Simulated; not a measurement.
**Simulated STM of Ir(110)-(2x1)-Ag surface alloy**

Aim: Tersoff-Hamann images and vacuum spectra of Ir(110)-(2x1)-Ag surface alloy.

Calculated with an electronic-structure code; plane-wave DFT, PBE-D3(BJ), built-in PAW, in the first sound run; inputs show where later runs differ.

## 1. Set-up

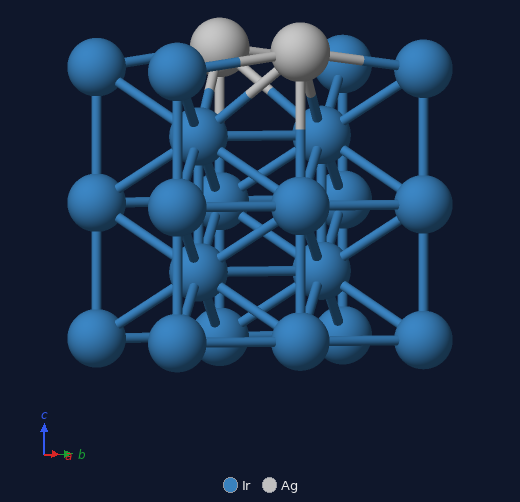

The cell as given, from the side, with the c axis up (iridium blue, silver light grey). Some periodic images of atoms are drawn too.

The cell holds 10 atoms: 9 Ir and 1 Ag. Its edges and angles: a = 3.840 Å, b = 5.431 Å, c = 22.795 Å, α = 90.0°, β = 90.0°, γ = 90.0°. Vacuum lies along c.

## 2. Relaxation

The structure is relaxed first, because levels and dipoles at a surface follow the positions of the outer atoms.

Input file input.yaml:

```yaml
crystal:
  lattice:
    - [3.84, 0.0, 0.0]
    - [0.0, 5.4305800795, 0.0]
    - [0.0, 0.0, 22.7945800795]
  atoms:
    - { symbol: Ir, position: [0.0, 0.0, 0.3728956607] }
    - { symbol: Ir, position: [0.0, 0.5, 0.3728956607] }
    - { symbol: Ir, position: [0.5, 0.25, 0.4324556533] }
    - { symbol: Ir, position: [0.5, 0.75, 0.4324556533] }
    - { symbol: Ir, position: [0.0, 0.0, 0.4920156459] }
    - { symbol: Ir, position: [0.0, 0.5, 0.4920156459] }
    - { symbol: Ir, position: [0.5, 0.25, 0.5515756384] }
    - { symbol: Ir, position: [0.5, 0.75, 0.5515756384] }
    - { symbol: Ir, position: [0.0, 0.0, 0.611135631] }
    - { symbol: Ag, position: [0.0, 0.5, 0.6271043393] }
kpoints:
  mp_grid: { grid: [7, 5, 1] }
hamiltonian:
  xc: pbe
  dispersion: d3bj
scf:
  occupations: { method: fermi_dirac, width: 0.1 }
  convergence: { dr2_threshold: 1.0e-08 }
efield:
  axis: 3
  dipole_correction: true
  ramp_position: 0.97
  ramp_width: 0.06
relax:
  f_tol: 0.015
  max_steps: 90
  constraints: [{ sites: [0, 1, 2, 3] }]
output:
  write_potential: true
  write_density: true
  volumetric_format: npy
```

Launch:

```
dft run input.yaml --threads 4 --pin off --max-ram 6144MiB --backend cpu --events-out ev --progress --plain --runs-dir out
```

Numbers of over 12 decimals in the logs are rounded to 6 here.

The program printed:

```text
Engine: dft, aarch64-unknown-linux-gnu
Pseudopotentials: kind: paw
Pseudopotential: Ir, paw, valence charge 17, recommended cutoff 420 eV (normal), Ir.paw
Pseudopotential: Ag, paw, valence charge 19, recommended cutoff 420 eV (normal), Ag.paw
Functional definition: PBE
  parameter kappa = 0.804
  parameter beta = 0.066725
  exchange = pbe_x(kappa = kappa, mu = beta*pi^2/3)
  correlation = pbe_c(beta = beta)
Crystal: 10 atoms, lattice volume = 475.345 Å³
Basis set: ecut = 420 eV, 9271 PW (Γ), exchange–correlation on 54×80×320 points (8 copies of the dense FFT grid, shifted against one another)
Bands: 104, of which v1, the nominal top of the filled ones, is band 86 counted from 1 (85 counted from 0)
Symmetry: 4 space group operations
Space group: Pmm2 (ITA 25), of the structure as read, at distance tolerance 7.8e-5 Å
k-points: 12 of 35
Non-local potential: Ir, projectors of the file, l = 0: 3, l = 1: 2, l = 2: 2, l = 3: 1
Non-local potential: Ag, projectors of the file, l = 0: 3, l = 1: 2, l = 2: 2, l = 3: 1
PAW form: soft (Blöchl's): semilocal exchange-correlation on the pseudo side does not see the compensation charge
PAW one-centre angular grid: Ir, 590 points (default); XC on 64 Gauss nodes
PAW one-centre angular grid: Ag, 590 points (default); XC on 64 Gauss nodes
Initial density: superposition of atomic densities (neutral atoms: chi_scale 0, normalization atom), corrected by the library's trained network
Initial wavefunctions: pseudopotential atomic-orbital guess
Functional: x = pbe(κ = 0.804, μ = 0.219515), c = pbe(β = 0.066725)
SCF iter   1: F=—  HF=-115005.543456 eV  |F-HF|=—  |Δ(HF+E_count)|=         —  Δρ=7.63e-3  dr2=2.06e0  ethr=1.77e-3  p=0.064 e·Å  D=2.43e-2 V/Å  ΔV_dip=-0.55 eV  dr2_dipole=7.17e-1  V_vac-E_F(+/−)=4.37/4.93 eV  ⟨swp⟩=7.8  Hψ=5331  notcnv=0  defer=11
efield: sawtooth ramp at fractional position 0.9700 (set: `efield.ramp_position`, or a place that a band, a saddle search or an elastic batch's reference lends), width 0.0600; the density the first Hamiltonian is built on has a dipole p = 0.064 e·Å; the dipole correction subtracts the counter field D = 2.43e-2 V/Å, which shifts the + side's vacuum level by -0.55 eV against the − side's; the planar-averaged density in the ramp window peaks in size at 1.1e-5 e/Å³
preconditioner: auto → LDOS  [metal: Δε(μ)=0.006 eV  Ē_g=5.946 eV  σ=0.100 eV  W_gap=0.01  n_scr=104 (ndim 8)  ℏωp=16.3 eV  f_vac=0.614  D(μ)=14.92/eV (n_scr^D=118)  β→1.0]
SCF iter   2: F=—  HF=-115005.511739 eV  |F-HF|=—  |Δ(HF+E_count)|=   3.17e-2  Δρ=3.01e-3  dr2=4.31e-2  ethr=1.20e-3  p=0.037 e·Å  D=1.40e-2 V/Å  ΔV_dip=-0.32 eV  dr2_dipole=1.10e-3  V_vac-E_F(+/−)=4.66/4.98 eV  ⟨swp⟩=2.4  Hψ=1529  notcnv=0  defer=25
SCF iter   3: F=—  HF=-115005.507742 eV  |F-HF|=—  |Δ(HF+E_count)|=   4.00e-3  Δρ=1.43e-3  dr2=2.20e-2  ethr=2.51e-5  p=0.040 e·Å  D=1.54e-2 V/Å  ΔV_dip=-0.35 eV  dr2_dipole=3.42e-3  V_vac-E_F(+/−)=4.65/5.00 eV  ⟨swp⟩=3.5  Hψ=2820  notcnv=0  defer=25
SCF iter   4: F=—  HF=-115005.504692 eV  |F-HF|=—  |Δ(HF+E_count)|=   3.05e-3  Δρ=5.09e-4  dr2=3.08e-3  ethr=1.28e-5  p=0.038 e·Å  D=1.45e-2 V/Å  ΔV_dip=-0.33 eV  dr2_dipole=7.02e-4  V_vac-E_F(+/−)=4.68/5.01 eV  ⟨swp⟩=2.0  Hψ=1802  notcnv=0  defer=25
SCF iter   5: F=—  HF=-115005.504540 eV  |F-HF|=—  |Δ(HF+E_count)|=   1.52e-4  Δρ=1.41e-4  dr2=3.28e-4  ethr=1.79e-6  p=0.038 e·Å  D=1.43e-2 V/Å  ΔV_dip=-0.33 eV  dr2_dipole=3.47e-5  V_vac-E_F(+/−)=4.69/5.02 eV  ⟨swp⟩=2.2  Hψ=1907  notcnv=0  defer=25
SCF iter   6: F=—  HF=-115005.504527 eV  |F-HF|=—  |Δ(HF+E_count)|=   1.26e-5  Δρ=4.38e-5  dr2=1.77e-5  ethr=1.91e-7  p=0.037 e·Å  D=1.43e-2 V/Å  ΔV_dip=-0.33 eV  dr2_dipole=1.03e-7  V_vac-E_F(+/−)=4.70/5.03 eV  ⟨swp⟩=2.0  Hψ=1803  notcnv=0  defer=25
SCF iter   7: F=—  HF=-115005.504541 eV  |F-HF|=—  |Δ(HF+E_count)|=   1.36e-5  Δρ=2.19e-5  dr2=6.29e-6  ethr=1.03e-8  p=0.038 e·Å  D=1.43e-2 V/Å  ΔV_dip=-0.33 eV  dr2_dipole=1.38e-7  V_vac-E_F(+/−)=4.70/5.03 eV  ⟨swp⟩=3.0  Hψ=2135  notcnv=0  defer=25
SCF iter   8: F=—  HF=-115005.503822 eV  |F-HF|=—  |Δ(HF+E_count)|=   7.19e-4  Δρ=8.38e-6  dr2=1.15e-6  ethr=3.66e-9  p=0.038 e·Å  D=1.44e-2 V/Å  ΔV_dip=-0.33 eV  dr2_dipole=1.02e-7  V_vac-E_F(+/−)=4.70/5.03 eV  ⟨swp⟩=2.0  Hψ=1765  notcnv=0  defer=25
SCF iter   9: F=—  HF=-115005.503822 eV  |F-HF|=—  |Δ(HF+E_count)|=   3.04e-7  Δρ=3.18e-6  dr2=8.84e-8  ethr=6.70e-10  p=0.038 e·Å  D=1.44e-2 V/Å  ΔV_dip=-0.33 eV  dr2_dipole=1.86e-12  V_vac-E_F(+/−)=4.70/5.03 eV  ⟨swp⟩=2.1  Hψ=1641  notcnv=0  defer=25
SCF iter  10: F=—  HF=-115005.503822 eV  |F-HF|=—  |Δ(HF+E_count)|=   1.57e-7  Δρ=1.52e-6  dr2=4.25e-8  ethr=5.14e-11  p=0.038 e·Å  D=1.44e-2 V/Å  ΔV_dip=-0.33 eV  dr2_dipole=5.11e-9  V_vac-E_F(+/−)=4.70/5.03 eV  ⟨swp⟩=2.2  Hψ=1886  notcnv=0  defer=25
SCF iter  11: F=-115005.503822 eV  HF=-115005.503822 eV  |F-HF|=1.69e-8  |Δ(HF+E_count)|=   2.18e-8  Δρ=5.07e-7  dr2=2.41e-9  ethr=5.81e-12  p=0.038 e·Å  D=1.44e-2 V/Å  ΔV_dip=-0.33 eV  dr2_dipole=1.14e-10  V_vac-E_F(+/−)=4.70/5.03 eV  ⟨swp⟩=8.4  Hψ=8546  notcnv=0
SCF 1 converged in 11 iterations: F = -115005.503822 eV  dr2 = 2.41e-9
  greatest PAW one-centre occupation: 1.000 electrons in one spin orbital (limit 2), on the Ag atom at site 9 (counted from 0), in its partial waves of l = 0
relax step   1: F+E_penalty+E_count = -115005.50382216 eV  Δ(F+E_penalty+E_count) = +0.000e0 eV  max|allowed force component| = 1.655e0 eV/Å  Δτ_max = 0.0000 Å  (11 SCF iters, accepted)
Initial density: handed on by an earlier stage of this run
Initial wavefunctions: those handed on with the density
iter 1 solved again at ethr=1.94e-3 eV; its pass at ethr=3.10e-3 eV (dr2=3.34e0 eV) is discarded
SCF iter   1: F=—  HF=-115005.695363 eV  |F-HF|=—  |Δ(HF+E_count)|=         —  Δρ=1.13e-2  dr2=2.76e0  ethr=1.94e-3  p=0.038 e·Å  D=1.44e-2 V/Å  ΔV_dip=-0.33 eV  dr2_dipole=7.09e-1  V_vac-E_F(+/−)=4.67/4.99 eV  ⟨swp⟩=1.0  Hψ=4127  notcnv=0  defer=25
efield: sawtooth ramp at fractional position 0.9700 (set: `efield.ramp_position`, or a place that a band, a saddle search or an elastic batch's reference lends), width 0.0600; the density the first Hamiltonian is built on has a dipole p = 0.038 e·Å; the dipole correction subtracts the counter field D = 1.44e-2 V/Å, which shifts the + side's vacuum level by -0.33 eV against the − side's; the planar-averaged density in the ramp window peaks in size at 1.8e-6 e/Å³
preconditioner: auto → LDOS  [metal: Δε(μ)=0.036 eV  Ē_g=6.104 eV  σ=0.100 eV  W_gap=0.09  n_scr=104 (ndim 8)  ℏωp=16.3 eV  f_vac=0.619  D(μ)=14.57/eV (n_scr^D=114)  β→1.0]
[...]
SCF iter   7: F=—  HF=-115005.662521 eV  |F-HF|=—  |Δ(HF+E_count)|=   7.36e-4  Δρ=7.15e-6  dr2=5.04e-7  ethr=3.76e-9  p=0.035 e·Å  D=1.31e-2 V/Å  ΔV_dip=-0.30 eV  dr2_dipole=2.43e-8  V_vac-E_F(+/−)=4.65/4.95 eV  ⟨swp⟩=2.1  Hψ=1759  notcnv=0  defer=25
SCF iter   8: F=—  HF=-115005.662522 eV  |F-HF|=—  |Δ(HF+E_count)|=   3.80e-7  Δρ=2.04e-6  dr2=3.78e-8  ethr=2.93e-10  p=0.035 e·Å  D=1.31e-2 V/Å  ΔV_dip=-0.30 eV  dr2_dipole=3.73e-9  V_vac-E_F(+/−)=4.65/4.95 eV  ⟨swp⟩=2.2  Hψ=1864  notcnv=0  defer=25
SCF iter   9: F=-115005.662522 eV  HF=-115005.662522 eV  |F-HF|=3.58e-8  |Δ(HF+E_count)|=   1.77e-7  Δρ=6.83e-7  dr2=3.73e-9  ethr=5.81e-12  p=0.035 e·Å  D=1.31e-2 V/Å  ΔV_dip=-0.30 eV  dr2_dipole=4.70e-10  V_vac-E_F(+/−)=4.65/4.95 eV  ⟨swp⟩=10.1  Hψ=8901  notcnv=0
SCF 3 converged in 9 iterations: F = -115005.662522 eV  dr2 = 3.73e-9
relax step   3: F+E_penalty+E_count = -115005.66252192 eV  Δ(F+E_penalty+E_count) = -6.725e-2 eV  max|allowed force component| = 2.483e-1 eV/Å  Δτ_max = 0.0647 Å  (9 SCF iters, accepted)
[...]
relax step   4: F+E_penalty+E_count = -115005.66667982 eV  Δ(F+E_penalty+E_count) = -4.158e-3 eV  max|allowed force component| = 6.415e-2 eV/Å  Δτ_max = 0.0156 Å  (8 SCF iters, accepted)
SCF iter   1: F=—  HF=-115005.668117 eV  |F-HF|=—  |Δ(HF+E_count)|=         —  Δρ=4.62e-4  dr2=1.02e-3  ethr=2.37e-5  p=0.031 e·Å  D=1.19e-2 V/Å  ΔV_dip=-0.27 eV  dr2_dipole=8.71e-6  V_vac-E_F(+/−)=4.66/4.93 eV  ⟨swp⟩=2.1  Hψ=2261  notcnv=0  defer=25
efield: sawtooth ramp at fractional position 0.9700 (set: `efield.ramp_position`, or a place that a band, a saddle search or an elastic batch's reference lends), width 0.0600; the density the first Hamiltonian is built on has a dipole p = 0.031 e·Å; the dipole correction subtracts the counter field D = 1.19e-2 V/Å, which shifts the + side's vacuum level by -0.27 eV against the − side's; the planar-averaged density in the ramp window peaks in size at 2.6e-6 e/Å³
preconditioner: auto → LDOS  [metal: Δε(μ)=0.017 eV  Ē_g=6.086 eV  σ=0.100 eV  W_gap=0.04  n_scr=104 (ndim 8)  ℏωp=16.3 eV  f_vac=0.619  D(μ)=14.34/eV (n_scr^D=114)  β→1.0]
SCF iter   2: F=—  HF=-115005.668018 eV  |F-HF|=—  |Δ(HF+E_count)|=   9.90e-5  Δρ=2.11e-4  dr2=4.20e-4  ethr=5.95e-7  p=0.030 e·Å  D=1.13e-2 V/Å  ΔV_dip=-0.26 eV  dr2_dipole=5.79e-7  V_vac-E_F(+/−)=4.67/4.92 eV  ⟨swp⟩=2.0  Hψ=2060  notcnv=0  defer=25
SCF iter   3: F=—  HF=-115005.667961 eV  |F-HF|=—  |Δ(HF+E_count)|=   5.65e-5  Δρ=9.13e-5  dr2=8.75e-5  ethr=2.44e-7  p=0.030 e·Å  D=1.15e-2 V/Å  ΔV_dip=-0.26 eV  dr2_dipole=3.41e-7  V_vac-E_F(+/−)=4.66/4.93 eV  ⟨swp⟩=2.0  Hψ=1802  notcnv=0  defer=25
SCF iter   4: F=—  HF=-115005.667969 eV  |F-HF|=—  |Δ(HF+E_count)|=   8.36e-6  Δρ=3.65e-5  dr2=8.04e-6  ethr=5.09e-8  p=0.030 e·Å  D=1.14e-2 V/Å  ΔV_dip=-0.26 eV  dr2_dipole=5.94e-8  V_vac-E_F(+/−)=4.67/4.92 eV  ⟨swp⟩=2.0  Hψ=1808  notcnv=0  defer=25
SCF iter   5: F=—  HF=-115005.667253 eV  |F-HF|=—  |Δ(HF+E_count)|=   7.16e-4  Δρ=1.12e-5  dr2=1.30e-6  ethr=4.67e-9  p=0.030 e·Å  D=1.13e-2 V/Å  ΔV_dip=-0.26 eV  dr2_dipole=8.50e-9  V_vac-E_F(+/−)=4.67/4.92 eV  ⟨swp⟩=2.0  Hψ=1765  notcnv=0  defer=25
SCF iter   6: F=—  HF=-115005.667254 eV  |F-HF|=—  |Δ(HF+E_count)|=   7.96e-7  Δρ=2.95e-6  dr2=7.87e-8  ethr=7.53e-10  p=0.030 e·Å  D=1.12e-2 V/Å  ΔV_dip=-0.26 eV  dr2_dipole=6.31e-10  V_vac-E_F(+/−)=4.67/4.92 eV  ⟨swp⟩=2.0  Hψ=1785  notcnv=0  defer=25
SCF iter   7: F=—  HF=-115005.667254 eV  |F-HF|=—  |Δ(HF+E_count)|=   1.16e-7  Δρ=1.01e-6  dr2=1.20e-8  ethr=4.58e-11  p=0.030 e·Å  D=1.12e-2 V/Å  ΔV_dip=-0.26 eV  dr2_dipole=1.16e-10  V_vac-E_F(+/−)=4.67/4.92 eV  ⟨swp⟩=2.0  Hψ=1845  notcnv=0  defer=25
SCF iter   8: F=-115005.667254 eV  HF=-115005.667254 eV  |F-HF|=1.06e-8  |Δ(HF+E_count)|=   9.58e-9  Δρ=4.34e-7  dr2=1.87e-9  ethr=5.81e-12  p=0.029 e·Å  D=1.12e-2 V/Å  ΔV_dip=-0.26 eV  dr2_dipole=9.21e-11  V_vac-E_F(+/−)=4.67/4.92 eV  ⟨swp⟩=9.2  Hψ=8272  notcnv=0
SCF 5 converged in 8 iterations: F = -115005.667254 eV  dr2 = 1.87e-9
relax step   5: F+E_penalty+E_count = -115005.66725429 eV  Δ(F+E_penalty+E_count) = -5.745e-4 eV  max|allowed force component| = 6.934e-3 eV/Å  Δτ_max = 0.0067 Å  (8 SCF iters, accepted)
NSCF: frozen V_eff on 12 k-points
the band table was solved once a step of the walk had ended and its energy, with any forces and stress, was formed, with the checks that follow a solve (6722 applications of the Hamiltonian). They found nothing against the state; the energy, forces and stress were not computed again (output.eigenvalues in the input reference)
SCF converged after 8 iterations
Free energy (F): -115005.667254 eV
Harris-Foulkes:  -115005.667254 eV  (|F-HF|=1.06e-8)
Internal energy: -115005.198473 eV  (E = F + TS)
E sigma→0 (E₀):  -115005.432864 eV
Entropy (-TS):   -0.468781 eV (-46.878 meV/atom)
Fermi energy:    4.133785 eV
Dipole field:    D = 0.011236 V/Å  (p = 0.029517 e·Å, saw-weighted, corrected)
Work function:   Φ+ = 4.6670 eV   Φ− = 4.9231 eV
Levels:          The Fermi level and band energies are counted from a zero that moves with the ramp; work functions are not
--- Per-component energies (eV) ---
  E_band       = -4450.943262
  E_kinetic    = 6121.219318
  E_local      = -251151.061145  (includes V_loc(G=0)·N_el)
  E_nonlocal   = 740.034545
  E_hartree    = 122629.494390
  E_xc         = -2585.451313
  E_vxc        = -2920.287361  (∫ρ·V_xc dr)
  E_paw        = -86913.791989  (= ΣΔE_a)
  E_vpaw       = -2500.131805  (= ΣTr[D̂ρ^β])
  E_aug_tail   = 0.000835  (compensation charges beyond the density's cutoff)
  E_efield     = 0.000166  (sawtooth field / dipole correction)
  E_vefield    = 0.293676  (∫n·V_field dr)
  E_ewald      = 96159.105885
  E_disp       = -4.749166  (pairwise vdW)
  E_smearing   = -0.468781  (= −TS)
  E_closure    = -0.000000  (closes the sum)
  Σ components = -115005.667254   (vs F -115005.667254, Δ=0.00e0)
--- Forces (eV/Å), atoms counted from 1 ---
  atom   1  Ir     0.00000000     0.00000000     1.28707945
  atom   2  Ir     0.00000000     0.00000000     1.04439996
  atom   3  Ir     0.00000000     0.12740598    -1.15930226
  atom   4  Ir     0.00000000    -0.12740598    -1.15930226
  atom   5  Ir     0.00000000     0.00000000    -0.00693408
  atom   6  Ir     0.00000000     0.00000000    -0.00654517
  atom   7  Ir     0.00000000    -0.00255049    -0.00373698
  atom   8  Ir     0.00000000     0.00255049    -0.00373698
  atom   9  Ir     0.00000000     0.00000000     0.00410544
  atom  10  Ag     0.00000000     0.00000000     0.00393891
  max |Σ_I F_I| component: 3.40e-5 eV/Å
--- Band table (eV; the first three rows and the last of 12) ---
  k-point 0: bands = [... 82 lower, 4.0228, 4.0427, 4.3141, 4.4261, 4.5189, 4.7081, 4.7113, 4.9423, ... 14 higher]
  k-point 1: bands = [... 82 lower, 3.8125, 3.9206, 4.2077, 4.3344, 4.4069, 4.4961, 4.6701, 4.8436, ... 14 higher]
  k-point 2: bands = [... 82 lower, 3.6779, 3.6886, 3.7736, 3.9104, 4.0592, 4.1845, 4.3427, 4.5195, ... 14 higher]
  k-point 11: bands = [... 82 lower, 3.1340, 3.3247, 3.5902, 3.7631, 4.0050, 4.1017, 4.2029, 4.2445, ... 14 higher]
--- Relaxed structure (5 steps of the walk, 5 accepted, 0 SCFs on fresh bases) ---
  F+E_penalty+E_count = -115005.66725429 eV   max|allowed force component| = 6.934e-3 eV/Å
  atoms:
    - { symbol: Ir, position: [0.0, 0.0, 0.3728956607] }
    - { symbol: Ir, position: [0.0, 0.5, 0.3728956607] }
    - { symbol: Ir, position: [0.5, 0.25, 0.4324556533] }
    - { symbol: Ir, position: [0.5, 0.750000, 0.4324556533] }
    - { symbol: Ir, position: [0.0, 0.0, 0.490368] }
    - { symbol: Ir, position: [0.0, 0.5, 0.488924] }
    - { symbol: Ir, position: [0.5, 0.248924, 0.551502] }
    - { symbol: Ir, position: [0.5, 0.751076, 0.551502] }
    - { symbol: Ir, position: [0.0, 0.0, 0.604662] }
    - { symbol: Ag, position: [0.0, 0.5, 0.620761] }
```

Elapsed: 98 s, on 4 threads of Arm Neoverse V1, shared host; peak memory 1.4 GiB.

The steps of the relaxation:

```csv
step,energy less that of the first step (eV),largest force component (eV/Å)
1,0.0000,1.6553
2,-0.0915,1.3824
3,-0.1587,0.2483
4,-0.1629,0.0641
5,-0.1634,0.0069
```

The run keeps the 4 symmetry operations that it works with, so distortions that break them were not tested.

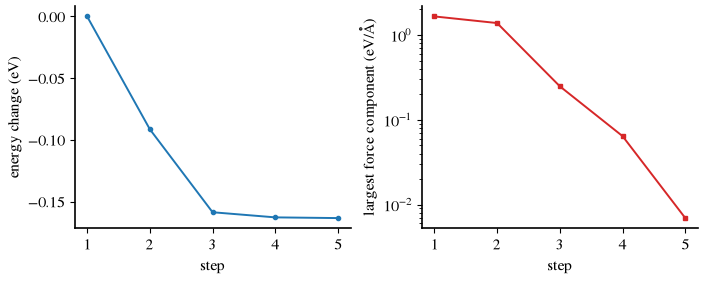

Energy and largest force along the relaxation.

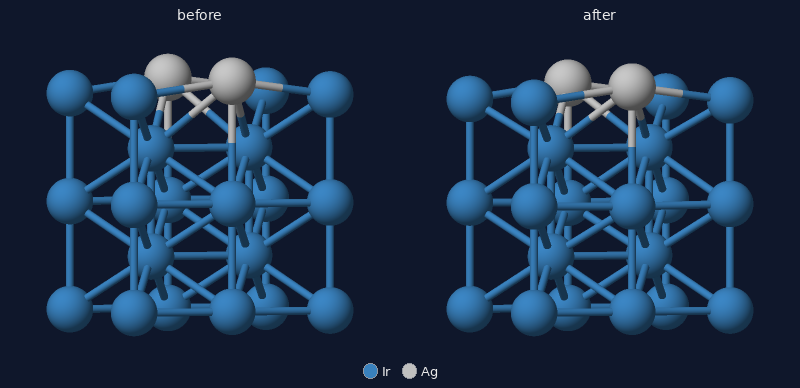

Before and after, at one scale.

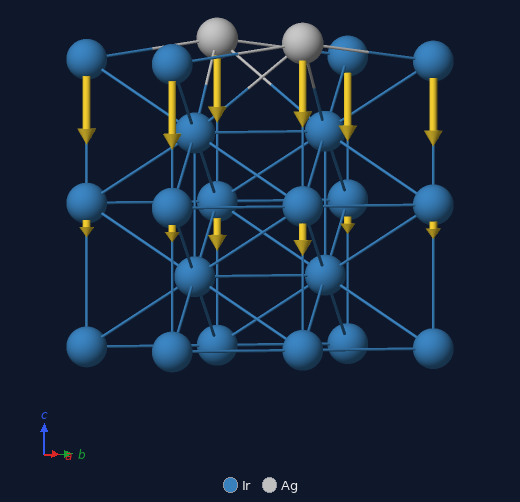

Displacements in the relaxation, exaggerated; the longest in the cell stands for 0.15 Å. Some periodic images of atoms are drawn too.

The atoms that moved most (Å):

```csv
atom,dx,dy,dz,length
Ir9,0.000,0.000,-0.148,0.148
Ag10,0.000,0.000,-0.145,0.145
Ir6,0.000,0.000,-0.070,0.070
Ir5,0.000,0.000,-0.038,0.038
Ir8,0.000,0.006,-0.002,0.006
Ir7,0.000,-0.006,-0.002,0.006
```

Numbers from this step:

* energy at zero smearing: -115005.4329 eV
* work function, upper face: 4.667 eV
* work function, lower face: 4.923 eV
* dipole along the normal: 0.02952 e·Å
* step between the vacuum levels: -0.2561 eV

The relaxation took 5 steps and lowered the energy by 0.16 eV; the largest force on the free atoms ends at 0.0069 eV/Å.

The work function of the upper face is 4.67 eV.

(Part 1 of 3 ends here.)

[Logs are printed without paths, hosts, clocks, repeated set-up lines and the standing remarks that a program may print on its own settings, such as how far it seeks lower states.]

[Hosts, paths, dates, database ids (printed as entryN), source tags and the programs' standing remarks are cut or masked in the printed files.]
